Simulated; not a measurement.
# LiTi2O4: what the fields show

Input file:

```
crystal:
  lattice:
    - [4.011887, 0.0, 0.0]
    - [0.0, 3.916338, 0.0]
    - [0.0, 0.0, 9.064943]
  atoms:
    - { symbol: Ti, position: [0.0, 0.25, 0.882312], spin: 0.5 }
    - { symbol: Ti, position: [0.0, 0.75, 0.14512], spin: 0.5 }
    - { symbol: Ti, position: [0.5, 0.75, 0.35488], spin: 0.5 }
    - { symbol: Ti, position: [0.5, 0.25, 0.617688], spin: 0.5 }
    - { symbol: O, position: [0.0, 0.25, 0.094368] }
    - { symbol: O, position: [0.0, 0.75, 0.90217] }
    - { symbol: O, position: [0.5, 0.75, 0.59783] }
    - { symbol: O, position: [0.5, 0.25, 0.405632] }
    - { symbol: O, position: [0.0, 0.25, 0.653548] }
    - { symbol: O, position: [0.0, 0.75, 0.359335] }
    - { symbol: O, position: [0.5, 0.75, 0.140665] }
    - { symbol: O, position: [0.5, 0.25, 0.846452] }
    - { symbol: Li, position: [0.0, 0.75, 0.586789] }
    - { symbol: Li, position: [0.5, 0.75, 0.913211] }
magnetization:
  spin_polarized: true
scf:
  occupations: { method: gaussian, width: 0.05 }
output:
  forces: true
  stress: true
  eigenvalues: true
  populations: true
  write_density: true
  write_potential: true
  elf: true
  volumetric_format: npy
kpoints:
  mp_grid: { grid: [8, 10, 4] }
hamiltonian:
  xc: r2scan
relax:
  f_tol: 0.01
  adjacent_minimum: "off"
  cell: { stress_tol: 0.05 }
```

Run with:

```sh
dft run input.yaml --threads 4 --pin off --max-ram 12288MiB --backend cpu --events-out ev --progress --plain --runs-dir out
```

Below, planes, directions and counts refer to the conventional cell (a = 3.99 Å, b = 3.89 Å, c = 8.96 Å, α = 90.00°, β = 90.00°, γ = 90.00°).

The fields are those of the relaxed geometry.

Space group Pmma; a generated structure, not necessarily the stable one; spin-polarised.

Computed with DFT r2SCAN, scalar-relativistic, plane waves, PAW.

In a PAW calculation such maps are meaningful between the atoms, not at the nuclei.

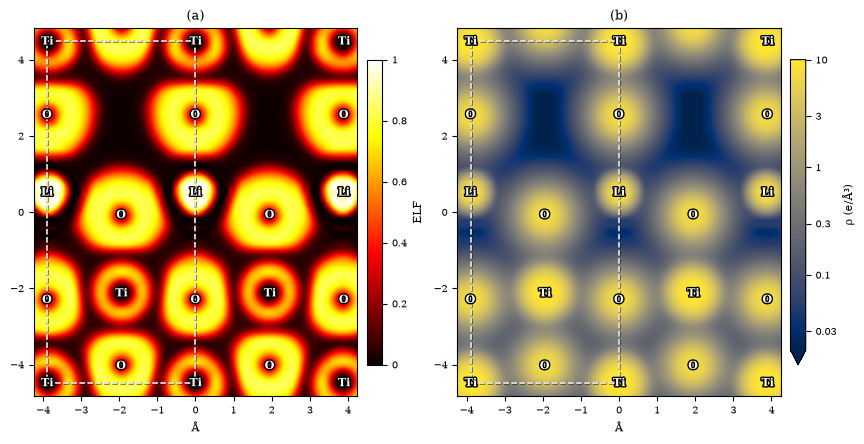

Figure 1. (a) electron localisation function; (b) valence pseudo-density on the (100) plane of the conventional cell.

Read the bonding off the picture.

Answer. The plane passes through Ti, O and Li nuclei.
Ti–O (1.91 Å): ρ at the midpoint is about 0.8 e/Å³; the ELF peaks at about 0.85 in the valence shell of O, 0.6 Å from its nucleus, and is about 0.25 at the midpoint (no localised pair shows between them).
Ti–O (1.93 Å): ρ is about 0.73 e/Å³ halfway; the ELF peaks at about 0.80 in the valence shell of O, 0.6 Å from its nucleus, and is about 0.20 at the midpoint: no shared electron pair shows on this line.
Ti–O (2.00 Å): ρ at the midpoint is about 0.62 e/Å³; the ELF peaks at about 0.85 in the valence shell of O, 0.6 Å from its nucleus, and is about 0.20 at the midpoint (no localised pair shows between them).
Ti–O (2.05 Å): ρ at the midpoint is about 0.56 e/Å³; the ELF peaks at about 0.85 in the valence shell of O, 0.6 Å from its nucleus, and is about 0.20 at the midpoint: no localised pair shows between them.
Ti–O (2.18 Å): ρ is about 0.4 e/Å³ halfway; the ELF peaks at about 0.80 in the valence shell of O, 0.6 Å from its nucleus, and is about 0.10 at the midpoint: no localised pair shows between them.
Between the atoms the lowest density in this plane is 0.02 e/Å³.
The features right at Ti and Li lie inside the PAW spheres, where the map follows smoothed inner orbitals and isn't to be read closely.

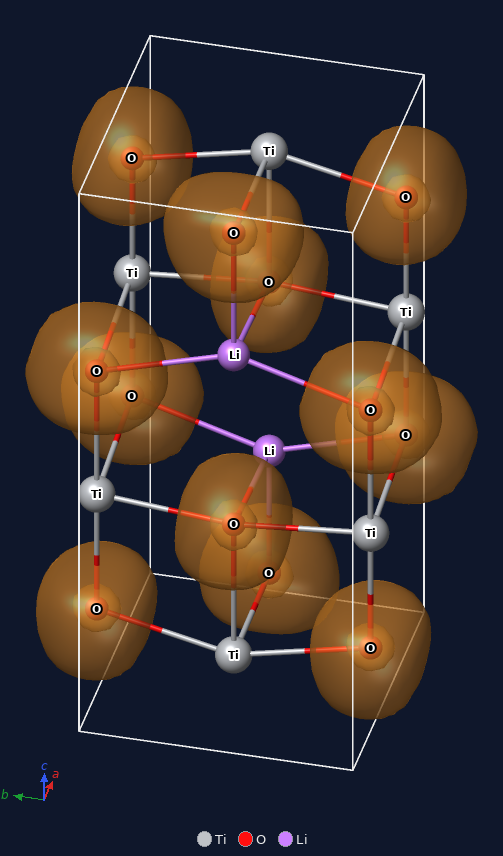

Figure 2. Isosurface of the electron localisation function at 0.65 (orange), seen at an oblique angle. Core shells and regions of very low density are left out. Sticks mark near contacts.

What do the ELF domains correspond to?

Answer. The surface consists of eight regions wrapped around O (the valence shell of each), counted in one cell of 14 atoms. Regions shared between cells count once. Along the contacts the grid gives the following. Li–O (2.00 Å): the ELF peaks at about 0.85 in the valence shell of O, 0.7 Å from its nucleus, and is about 0.50 at the midpoint.

Does the calculation give a band gap?

Answer. It is metallic or semimetallic at this level of theory: no gap opens; semilocal functionals without U, or without the true magnetic order, often close the gap of such compounds.

Cost: the r2SCAN cell relaxation behind this (14 atoms in its input) took 14 min on 4 threads of Arm Neoverse V1, with a peak memory of 1.9 GiB. The host was shared, and the program was a development build.
